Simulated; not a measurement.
# ScAs (model cell, started as CsCl type): following an unstable mode, part 2 of 3

Aim: this structure of ScAs (model cell, started as CsCl type) is to be tested for unstable modes, and one is followed downhill.

DFT PBE, scalar-relativistic, plane waves, PAW; PAW set soft_1.

So far, highest frequency on the path or at a solved wavevector (cm⁻¹): step 2 (phonons on a q mesh) 202. Also lowest frequency on the path (cm⁻¹): step 2 -139.

The structure was built from a prototype and need not be the compound's stable phase.

**5. Energy along the mode, all amplitudes (two of the runs are shown above)**

An imaginary frequency means negative curvature, so the energy should fall and then rise again as anharmonic terms take over.

This step gave:

| Quantity | Value |
| --- | --- |
| depth at the lowest point sampled | 27.55 meV/atom |
| largest atomic shift at that point | 0.32 Å |

The energy from the parent by largest atomic shift:

```
largest atomic shift (Å)  energy from the parent (meV/atom)
                   0.000                                  0
                   0.040                              -1.30
                   0.080                              -4.76
                   0.140                              -11.9
                   0.220                              -21.3
                   0.320                              -27.5
                   0.450                              -16.3
                   0.600                               41.3
```

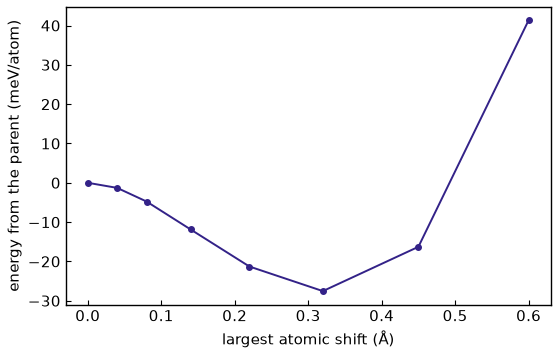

Energy from the parent, plotted against largest atomic shift.

Displacement at unit largest shift by atom:

```
atom   x (Å)   y (Å)  z (Å)   size
 Sc1   0.931   0.365  0.000  1.000
 Sc2  -0.931  -0.365  0.000  1.000
 As3   0.000   0.000  0.000  0.000
 As4   0.000   0.000  0.000  0.000
```

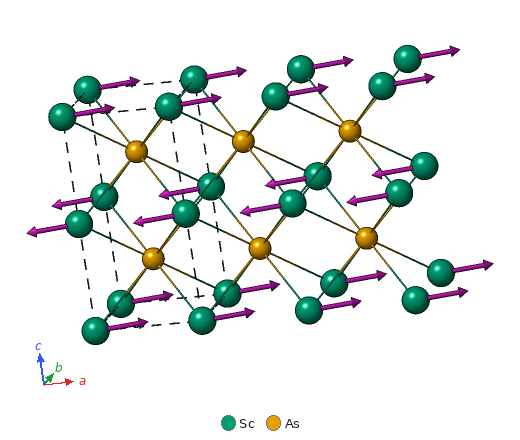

Displacement at unit largest shift as arrows, the longest 1.000 Å. 3×1×1 cells are drawn. Some periodic images of atoms are drawn too.

The lowest of the steps tried is at 0.32 Å, 27.5 meV/atom below the parent; the bottom of the well need not coincide with a step.

**6. Relaxing from the distorted cell**

Starting from the lowest point found, all atoms and the cell are let go, so that strain and other modes of the same symmetry can join in.

Contents of input.yaml:

```yaml
crystal:
  lattice:
    - [3.3902362257, 0.0, 0.0]
    - [0.0, 3.3902362257, 0.0]
    - [0.0, 0.0, 6.7804724514]
  atoms:
    - { symbol: Sc, position: [0.0878724313, 0.0344624878, 0.0] }
    - { symbol: Sc, position: [-0.0878724313, -0.0344624878, 0.5] }
    - { symbol: As, position: [0.5, 0.5, 0.25] }
    - { symbol: As, position: [0.5, 0.5, 0.75] }
kpoints:
  mp_grid: { grid: [12, 12, 6] }
hamiltonian:
  xc: pbe
  pseudopotentials: { kind: paw, paw: { folder: soft_1 } }
scf:
  occupations: { method: methfessel_paxton, width: 0.2 }
output:
  forces: true
  stress: true
  eigenvalues: true
relax:
  adjacent_minimum: "off"
  f_tol: 0.002
  max_steps: 120
  cell: { stress_tol: 0.03 }
```

Started as:

```sh
$ dft run input.yaml --threads 4 --pin off --max-ram 10240MiB --backend cpu --events-out ev --progress --plain --runs-dir out
```

Numbers of over 12 decimals in the logs are rounded to 6 here.

The log of the run:

```text
[...]
Crystal: 4 atoms, lattice volume = 77.933 Å³
Basis set: ecut = 420 eV, 1507 PW (Γ), exchange–correlation on 48×48×96 points (8 copies of the dense FFT grid, shifted against one another)
Bands: 32, of which v1, the nominal top of the filled ones, is band 26 counted from 1 (25 counted from 0)
Symmetry: 4 space group operations
[...]
k-points: 296 of 864
[...]
SCF iter   1: F=—  HF=-13988.325002 eV  |F-HF|=—  |Δ(HF+E_count)|=         —  Δρ=5.03e-2  dr2=3.18e0  ethr=3.10e-3  ⟨swp⟩=5.1  Hψ=30684  notcnv=0
[...]
SCF iter   8: F=-13987.586522 eV  HF=-13987.586522 eV  |F-HF|=1.22e-8  |Δ(HF+E_count)|=   1.92e-7  S|Δr|=    0.00e0  Δρ=8.27e-6  dr2=4.52e-8  ethr=1.92e-10  ⟨swp⟩=5.7  Hψ=42036  notcnv=0
SCF 1 converged in 8 iterations: F = -13987.586522 eV  dr2 = 4.52e-8
[...]
relax step   1: F+E_penalty+E_count = -13987.58652209 eV  Δ(F+E_penalty+E_count) = +0.000e0 eV  max|allowed force component| = 2.996e-2 eV/Å  Δτ_max = 0.0000 Å  P = +1.413 GPa  Ω = 77.933 Å³  (8 SCF iters, dr2 threshold 1.00e-7 eV, accepted)
Crystal: 4 atoms, lattice volume = 81.220 Å³
Basis set: ecut = 420 eV, 1573 PW (Γ), exchange–correlation on 48×48×96 points (8 copies of the dense FFT grid, shifted against one another)
[...]
SCF iter   7: F=-13987.618282 eV  HF=-13987.618282 eV  |F-HF|=2.12e-8  |Δ(HF+E_count)|=   1.82e-7  S|Δr|=    0.00e0  Δρ=9.55e-6  dr2=4.32e-8  ethr=7.69e-10  ⟨swp⟩=6.8  Hψ=44989  notcnv=0
SCF 2 converged in 7 iterations: F = -13987.618282 eV  dr2 = 4.32e-8
relax step   2: F+E_penalty+E_count = -13987.61828174 eV  Δ(F+E_penalty+E_count) = -3.176e-2 eV  max|allowed force component| = 1.950e-1 eV/Å  Δτ_max = 0.0543 Å  P = -1.934 GPa  Ω = 81.220 Å³  energy of the carried Pulay correction = -3.202e-4 eV  (7 SCF iters, dr2 threshold 4.00e-7 eV, accepted)
Crystal: 4 atoms, lattice volume = 80.336 Å³
Basis set: ecut = 420 eV, 1555 PW (Γ), exchange–correlation on 48×48×96 points (8 copies of the dense FFT grid, shifted against one another)
[...]
SCF iter   6: F=-13987.648812 eV  HF=-13987.648813 eV  |F-HF|=8.88e-8  |Δ(HF+E_count)|=   1.63e-7  S|Δr|=    0.00e0  Δρ=2.25e-5  dr2=3.08e-7  ethr=7.69e-10  ⟨swp⟩=4.9  Hψ=48579  notcnv=0
SCF 3 converged in 6 iterations: F = -13987.648812 eV  dr2 = 3.08e-7
[...]
relax step   3: F+E_penalty+E_count = -13987.64881245 eV  Δ(F+E_penalty+E_count) = -3.053e-2 eV  max|allowed force component| = 1.659e-1 eV/Å  Δτ_max = 0.0234 Å  P = -1.099 GPa  Ω = 80.336 Å³  energy of the carried Pulay correction = -2.354e-4 eV  (6 SCF iters, dr2 threshold 4.00e-7 eV, accepted)
[... from here on, the SCF cycles and remarks between the steps are left out ...]
relax step   4: F+E_penalty+E_count = -13987.70511113 eV  Δ(F+E_penalty+E_count) = -5.630e-2 eV  max|allowed force component| = 1.716e-1 eV/Å  Δτ_max = 0.0936 Å  P = +0.595 GPa  Ω = 78.596 Å³  energy of the carried Pulay correction = -6.566e-5 eV  (7 SCF iters, dr2 threshold 4.00e-7 eV, accepted)
relax step   5: F+E_penalty+E_count = -13987.72952038 eV  Δ(F+E_penalty+E_count) = -2.441e-2 eV  max|allowed force component| = 1.104e-1 eV/Å  Δτ_max = 0.0276 Å  P = +1.706 GPa  Ω = 77.767 Å³  energy of the carried Pulay correction = +1.647e-5 eV  (7 SCF iters, dr2 threshold 4.00e-7 eV, accepted)
relax step   6: F+E_penalty+E_count = -13987.79822319 eV  Δ(F+E_penalty+E_count) = -6.870e-2 eV  max|allowed force component| = 1.899e-1 eV/Å  Δτ_max = 0.0438 Å  P = +1.856 GPa  Ω = 77.784 Å³  energy of the carried Pulay correction = +1.481e-5 eV  (7 SCF iters, dr2 threshold 4.00e-7 eV, accepted)
relax step   7: F+E_penalty+E_count = -13987.88293394 eV  Δ(F+E_penalty+E_count) = -8.471e-2 eV  max|allowed force component| = 3.447e-1 eV/Å  Δτ_max = 0.0406 Å  P = +1.847 GPa  Ω = 78.572 Å³  energy of the carried Pulay correction = -6.329e-5 eV  (8 SCF iters, dr2 threshold 4.00e-7 eV, accepted)
relax step   8: F+E_penalty+E_count = -13988.01713851 eV  Δ(F+E_penalty+E_count) = -1.342e-1 eV  max|allowed force component| = 4.505e-1 eV/Å  Δτ_max = 0.0744 Å  P = +1.681 GPa  Ω = 79.392 Å³  energy of the carried Pulay correction = -1.437e-4 eV  (8 SCF iters, dr2 threshold 4.00e-7 eV, accepted)
relax step   9: F+E_penalty+E_count = -13988.18137225 eV  Δ(F+E_penalty+E_count) = -1.642e-1 eV  max|allowed force component| = 4.721e-1 eV/Å  Δτ_max = 0.0875 Å  P = +1.405 GPa  Ω = 80.339 Å³  energy of the carried Pulay correction = -2.356e-4 eV  (8 SCF iters, dr2 threshold 4.00e-7 eV, accepted)
relax step  10: F+E_penalty+E_count = -13988.34032184 eV  Δ(F+E_penalty+E_count) = -1.589e-1 eV  max|allowed force component| = 3.745e-1 eV/Å  Δτ_max = 0.0999 Å  P = +0.935 GPa  Ω = 81.128 Å³  energy of the carried Pulay correction = -3.114e-4 eV  (8 SCF iters, dr2 threshold 4.00e-7 eV, accepted)
relax step  11: F+E_penalty+E_count = -13988.43872533 eV  Δ(F+E_penalty+E_count) = -9.840e-2 eV  max|allowed force component| = 1.179e-1 eV/Å  Δτ_max = 0.1420 Å  P = -0.829 GPa  Ω = 82.639 Å³  energy of the carried Pulay correction = -4.542e-4 eV  (8 SCF iters, dr2 threshold 4.00e-7 eV, accepted)
relax step  12: F+E_penalty+E_count = -13988.45518947 eV  Δ(F+E_penalty+E_count) = -1.646e-2 eV  max|allowed force component| = 5.992e-2 eV/Å  Δτ_max = 0.0138 Å  P = -0.756 GPa  Ω = 82.177 Å³  energy of the carried Pulay correction = -4.108e-4 eV  (7 SCF iters, dr2 threshold 4.00e-7 eV, accepted)
relax step  13: F+E_penalty+E_count = -13988.46681632 eV  Δ(F+E_penalty+E_count) = -1.163e-2 eV  max|allowed force component| = 9.840e-3 eV/Å  Δτ_max = 0.0060 Å  P = -0.122 GPa  Ω = 81.057 Å³  energy of the carried Pulay correction = -3.046e-4 eV  (7 SCF iters, dr2 threshold 4.00e-7 eV, accepted)
relax step  14: F+E_penalty+E_count = -13988.46773464 eV  Δ(F+E_penalty+E_count) = -9.183e-4 eV  max|allowed force component| = 7.311e-3 eV/Å  Δτ_max = 0.0001 Å  P = -0.034 GPa  Ω = 80.745 Å³  energy of the carried Pulay correction = -2.747e-4 eV  (6 SCF iters, dr2 threshold 3.23e-7 eV, accepted)
relax step  15: F+E_penalty+E_count = -13988.46778155 eV  Δ(F+E_penalty+E_count) = -4.691e-5 eV  max|allowed force component| = 1.467e-3 eV/Å  Δτ_max = 0.0020 Å  P = +0.016 GPa  Ω = 80.742 Å³  energy of the carried Pulay correction = -2.743e-4 eV  (6 SCF iters, dr2 threshold 1.48e-8 eV, accepted)
relax step  16: F+E_penalty+E_count = -13988.46778369 eV  Δ(F+E_penalty+E_count) = -2.141e-6 eV  max|allowed force component| = 1.400e-5 eV/Å  Δτ_max = 0.0004 Å  P = +0.001 GPa  Ω = 80.749 Å³  energy of the carried Pulay correction = -2.751e-4 eV  (4 SCF iters, dr2 threshold 2.71e-9 eV, accepted)
relax step  17: F+E_penalty+E_count = -13988.63244132 eV  Δ(F+E_penalty+E_count) = -1.647e-1 eV  max|allowed force component| = 7.066e-3 eV/Å  Δτ_max = 0.0000 Å  P = +2.182 GPa  Ω = 80.749 Å³  stress off target by 6.08e0 GPa  SCF on the basis re-selected at this cell (its energy is not comparable with the rows above)  (9 SCF iters)
relax step  18: F+E_penalty+E_count = -13988.71715682 eV  Δ(F+E_penalty+E_count) = -8.472e-2 eV  max|allowed force component| = 4.589e-4 eV/Å  Δτ_max = 0.0251 Å  P = +1.056 GPa  Ω = 81.538 Å³  energy of the carried Pulay correction = -8.724e-5 eV  (7 SCF iters, dr2 threshold 4.00e-7 eV, accepted)
relax step  19: F+E_penalty+E_count = -13988.75021671 eV  Δ(F+E_penalty+E_count) = -3.306e-2 eV  max|allowed force component| = 8.890e-4 eV/Å  Δτ_max = 0.0162 Å  P = -0.049 GPa  Ω = 82.146 Å³  energy of the carried Pulay correction = -1.586e-4 eV  (7 SCF iters, dr2 threshold 4.00e-7 eV, accepted)
relax step  20: F+E_penalty+E_count = -13988.74667916 eV  Δ(F+E_penalty+E_count) = +3.538e-3 eV  max|allowed force component| = 4.405e-3 eV/Å  Δτ_max = 0.0016 Å  P = +0.226 GPa  Ω = 81.528 Å³  energy of the carried Pulay correction = -1.126e-4 eV  (7 SCF iters, dr2 threshold 4.00e-7 eV, rejected (line search))
relax step  21: F+E_penalty+E_count = -13988.75450192 eV  Δ(F+E_penalty+E_count) = -4.285e-3 eV  max|allowed force component| = 3.723e-4 eV/Å  Δτ_max = 0.0006 Å  P = +0.058 GPa  Ω = 81.830 Å³  energy of the carried Pulay correction = -1.342e-4 eV  (10 SCF iters, accepted)
relax step  22: F+E_penalty+E_count = -13988.75454406 eV  Δ(F+E_penalty+E_count) = -4.215e-5 eV  max|allowed force component| = 1.468e-4 eV/Å  Δτ_max = 0.0001 Å  P = +0.027 GPa  Ω = 81.846 Å³  energy of the carried Pulay correction = -1.362e-4 eV  (5 SCF iters, dr2 threshold 2.60e-8 eV, accepted)
relax step  23: F+E_penalty+E_count = -13988.75518383 eV  Δ(F+E_penalty+E_count) = -6.398e-4 eV  max|allowed force component| = 6.736e-5 eV/Å  Δτ_max = 0.0000 Å  P = +0.043 GPa  Ω = 81.846 Å³  stress off target by 7.12e-2 GPa  SCF on the basis re-selected at this cell (its energy is not comparable with the rows above)  (7 SCF iters)
relax step  24: F+E_penalty+E_count = -13988.75518942 eV  Δ(F+E_penalty+E_count) = -5.583e-6 eV  max|allowed force component| = 5.729e-5 eV/Å  Δτ_max = 0.0002 Å  P = +0.003 GPa  Ω = 81.883 Å³  energy of the carried Pulay correction = -3.434e-6 eV  (4 SCF iters, dr2 threshold 1.27e-8 eV, accepted)
[...]
SCF iter   5: F=-13988.755194 eV  HF=-13988.755194 eV  |F-HF|=3.64e-12  |Δ(HF+E_count)|=  7.28e-12  S|Δr|=    0.00e0  Δρ=6.00e-8  dr2=1.77e-12  ethr=1.00e-12  ⟨swp⟩=5.1  Hψ=36795  notcnv=0
SCF 25 converged in 5 iterations: F = -13988.755194 eV  dr2 = 1.77e-12
relax step  25: F+E_penalty+E_count = -13988.75519352 eV  Δ(F+E_penalty+E_count) = -4.099e-6 eV  max|allowed force component| = 6.618e-5 eV/Å  Δτ_max = 0.0000 Å  P = +0.003 GPa  Ω = 81.883 Å³  stress off target by 4.39e-3 GPa  SCF on the basis re-selected at this cell (its energy is not comparable with the rows above)  (5 SCF iters)
[...]
SCF converged after 5 iterations
[...]
Free energy (F): -13988.755194 eV
[...]
Internal energy: -13988.757929 eV  (E = F + TS)
E sigma→0 (E₀):  -13988.755877 eV
Entropy (-TS):   0.002735 eV (0.684 meV/atom)
Fermi energy:    11.496221 eV
[...]
--- Forces (eV/Å), atoms counted from 1 ---
  atom   1  Sc     0.00006578     0.00006618     0.00000000
  atom   2  Sc    -0.00006578    -0.00006618     0.00000000
  atom   3  As     0.00000000     0.00000000     0.00000000
  atom   4  As     0.00000000     0.00000000    -0.00000000
  max |Σ_I F_I| component: 1.36e-20 eV/Å
--- Stress (GPa, compression-positive) ---
        0.003108       0.001283       0.000000
        0.001283       0.003103       0.000000
        0.000000       0.000000       0.001611
  P = ⅓ Tr σ = 0.0026 GPa (0.026 kbar)
--- Band table (eV; the first three rows and the last of 296) ---
  k-point 0: bands = [... 22 lower, 8.5453, 10.3389, 10.3392, 11.7521, 11.8788, 11.8790, 11.9817, 11.9817, ... 2 higher]
  k-point 1: bands = [... 22 lower, 8.6064, 10.0446, 10.0449, 11.4873, 12.0993, 12.0993, 12.2346, 12.2348, ... 2 higher]
  k-point 2: bands = [... 22 lower, 8.7925, 9.5447, 9.5450, 10.2558, 12.4253, 12.4254, 12.7971, 12.7973, ... 2 higher]
  k-point 295: bands = [... 22 lower, 8.9161, 8.9161, 8.9559, 8.9559, 11.9780, 11.9780, 13.0165, 13.0165, ... 2 higher]
--- Relaxed structure (22 steps of the walk, 21 accepted, 3 SCFs on fresh bases) ---
  F+E_penalty+E_count = -13988.75519352 eV   max|allowed force component| = 6.618e-5 eV/Å   (the final SCF, on the basis selected at the relaxed cell)
  cell:  # Å, volume = 81.8832 Å³
    - [3.862628, 1.034925, 0.0]
    - [1.034925, 3.862629, 0.0]
    - [0.0, 0.0, 5.912646]
  atoms:
    - { symbol: Sc, position: [0.166662, 0.166662, 0] }
    - { symbol: Sc, position: [-0.166662, -0.166662, 0.500000] }
    - { symbol: As, position: [0.5, 0.500000, 0.250000] }
    - { symbol: As, position: [0.5, 0.500000, 0.750000] }
```

Run time: 4 min. Hardware: 4 threads of Arm Neoverse V2, shared host; peak memory 0.84 GiB.

Relaxation path (22 of 25):

```
step  energy less that of the first step (eV)  largest force component (eV/Å)  pressure (GPa)  volume (Å³)
   1                                   0.0000                          0.0300            1.41        77.93
   2                                  -0.0318                          0.1950           -1.93        81.22
   3                                  -0.0623                          0.1659           -1.10        80.34
   4                                  -0.1186                          0.1716            0.59        78.60
   6                                  -0.2117                          0.1899            1.86        77.78
   7                                  -0.2964                          0.3447            1.85        78.57
   8                                  -0.4306                          0.4505            1.68        79.39
   9                                  -0.5948                          0.4721            1.41        80.34
  10                                  -0.7538                          0.3745            0.93        81.13
  11                                  -0.8522                          0.1179           -0.83        82.64
  12                                  -0.8687                          0.0599           -0.76        82.18
  14                                  -0.8812                          0.0073           -0.03        80.75
  15                                  -0.8813                          0.0015            0.02        80.74
  16                                  -0.8813                          0.0000            0.00        80.75
 17*                                  -1.0459                          0.0071            2.18        80.75
  18                                  -1.1306                          0.0005            1.06        81.54
  19                                  -1.1637                          0.0009           -0.05        82.15
  20                                  -1.1602                          0.0044            0.23        81.53
  22                                  -1.1680                          0.0001            0.03        81.85
 23*                                  -1.1687                          0.0001            0.04        81.85
  24                                  -1.1687                          0.0001            0.00        81.88
 25*                                  -1.1687                          0.0001            0.00        81.88
```

Relaxation steps marked * repeat the geometry before them on a plane-wave basis chosen anew for their cell, so energy and pressure can jump there. Other such steps can lie between the rows shown. Relaxation step 20 was tried and not accepted.

The run keeps the 4 symmetry operations that it works with, so distortions that break them were not tested.

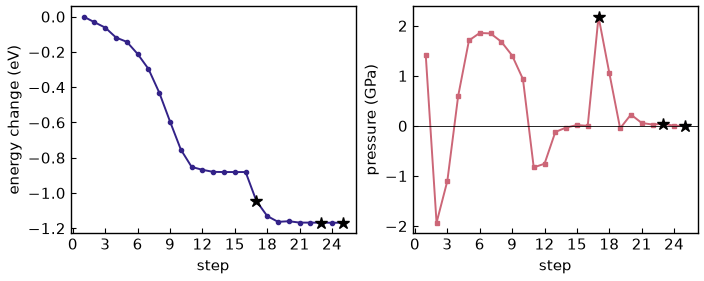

Energy and pressure along the relaxation. Stars mark steps on a basis chosen anew.

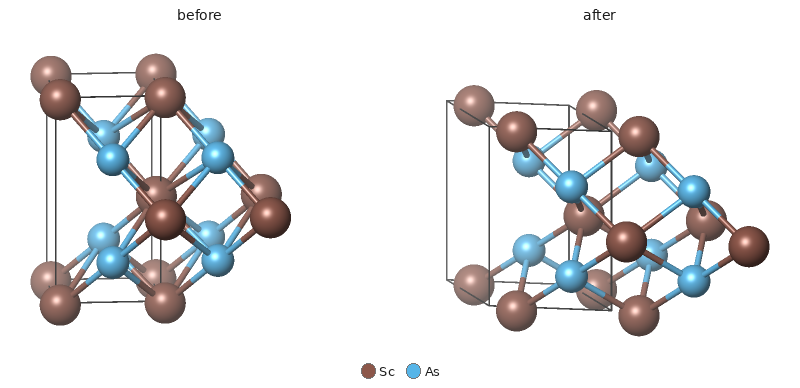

Before and after, at one scale.

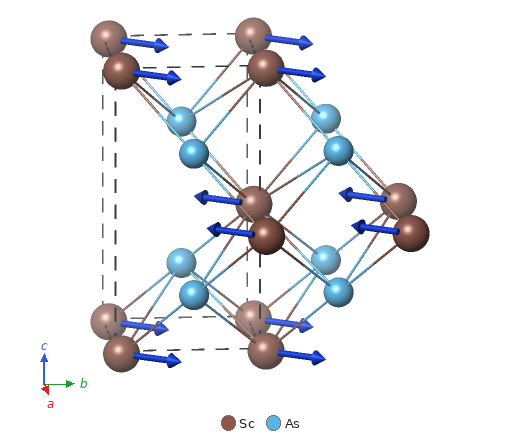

Displacements in the relaxation, exaggerated, measured against the changing cell; the longest in the cell stands for 0.74 Å. 2×2×1 cells are drawn. Some periodic images of atoms are drawn too.

```
     cell as run  before  after   change
           a (Å)   3.390  3.999  +18.0 %
           b (Å)   3.390  3.999  +18.0 %
           c (Å)   6.780  5.913  -12.8 %
           γ (°)   90.00  60.00  -33.3 %
volume (Å³/atom)   19.48  20.47   +5.1 %
```

The atoms that moved most (Å, as changes of fractional coordinates times the final cell):

```
atom      dx      dy     dz  length
 Sc1   0.441   0.592  0.000   0.738
 Sc2  -0.441  -0.592  0.000   0.738
```

Numbers from this step:

```
pressure        : 0.002607 GPa
volume per atom : 20.47 Å³
```

The distorted start has space group P2_1/m; the relaxation ends in P6_3/mmc.

**7. The new phase in its own primitive cell**

The relaxed structure is symmetrised, reduced to its primitive cell and relaxed tightly, as its phonons need.

input.yaml, the sections that differ from step 6:

```yaml
crystal:
  lattice:
    - [3.998923714, 0.0, 0.0]
    - [-1.999461857, 3.4631695241, 0.0]
    - [0.0, 0.0, 5.9126461155]
  atoms:
    - { symbol: Sc, position: [0.3333333333, 0.6666666667, 0.75] }
    - { symbol: Sc, position: [0.6666666667, 0.3333333333, 0.25] }
    - { symbol: As, position: [0.0, 0.0, 0.0] }
    - { symbol: As, position: [0.0, 0.0, 0.5] }
kpoints:
  mp_grid: { grid: [12, 12, 8] }
relax:
  adjacent_minimum: "off"
  f_tol: 0.001
  max_steps: 60
  cell: { stress_tol: 0.01 }
# hamiltonian, scf, output: as in step 6
```

The log of the run:

```text
[...]
Crystal: 4 atoms, lattice volume = 81.884 Å³
Basis set: ecut = 420 eV, 1615 PW (Γ), exchange–correlation on 54×54×80 points (8 copies of the dense FFT grid, shifted against one another)
Bands: 32, of which v1, the nominal top of the filled ones, is band 26 counted from 1 (25 counted from 0)
Symmetry: 24 space group operations
[...]
k-points: 95 of 1152
[...]
--- Relaxed structure (4 steps of the walk, 4 accepted, 1 SCFs on fresh bases) ---
[...]
cell:  # Å, volume = 82.0529 Å³
    - [3.981939, 0.0, 0.0]
    - [-1.990969, 3.448460, 0.0]
    - [0.0, 0.0, 5.975502]
  atoms:
    - { symbol: Sc, position: [0.333333, 0.666667, 0.75] }
    - { symbol: Sc, position: [0.666667, 0.333333, 0.250000] }
    - { symbol: As, position: [0, 0, 0] }
    - { symbol: As, position: [0, 0, 0.500000] }
[key lines of the parts left out:]
SCF converged after 6 iterations
Free energy (F): -13988.765878 eV
Fermi energy:    11.409292 eV
P = ⅓ Tr σ = 0.0016 GPa (0.016 kbar)
```

Elapsed: 13 s, on 4 threads; peak memory 0.52 GiB.

Relaxation path:

```
step  energy less that of the first step (eV)  largest force component (eV/Å)  pressure (GPa)  volume (Å³)
   1                                   0.0000                          0.0000            0.09        81.88
   2                                  -0.0026                          0.0000            0.05        82.04
   3                                  -0.0030                          0.0000           -0.05        82.10
   4                                  -0.0031                          0.0000            0.00        82.05
  5*                                  -0.0031                          0.0000            0.00        82.05
```

Relaxation steps marked * repeat the geometry before them on a plane-wave basis chosen anew for their cell, so energy and pressure can jump there.

The run keeps the 24 symmetry operations that it works with, so distortions that break them were not tested.

```
conventional cell, symmetrised  before  after  change
                         a (Å)   3.999  3.982  -0.4 %
                         b (Å)   3.999  3.982  -0.4 %
                         c (Å)   5.913  5.976  +1.1 %
              volume (Å³/atom)   20.47  20.51  +0.2 %
```

The relaxed structure:

```cif
data_structure
_symmetry_space_group_name_H-M 'P 1'
_symmetry_Int_Tables_number 1
_cell_length_a 3.9819
_cell_length_b 3.9819
_cell_length_c 5.9755
_cell_angle_alpha 90.000
_cell_angle_beta 90.000
_cell_angle_gamma 120.000
_cell_volume 82.05
loop_
_atom_site_label
_atom_site_type_symbol
_atom_site_fract_x
_atom_site_fract_y
_atom_site_fract_z
_atom_site_occupancy
Sc1 Sc 0.33333 0.66667 0.75000 1
Sc2 Sc 0.66667 0.33333 0.25000 1
As3 As 0.00000 0.00000 0.00000 1
As4 As 0.00000 0.00000 0.50000 1
```

This step gave:

```yaml
pressure: 0.001610 GPa
volume_per_atom: 20.51 Å³
```

The forces vanish by symmetry and the pressure is 0.002 GPa, within the tolerances set. The cell now holds 20.51 Å³/atom.

(Continued in part 3 of 3.)

[Logs are printed without paths, hosts, clocks, repeated set-up lines and the standing remarks that a program may print on its own settings, such as how far it seeks lower states.]

[Hosts, paths, dates, database ids (printed as entryN), source tags and the programs' standing remarks are cut or masked in the printed files.]
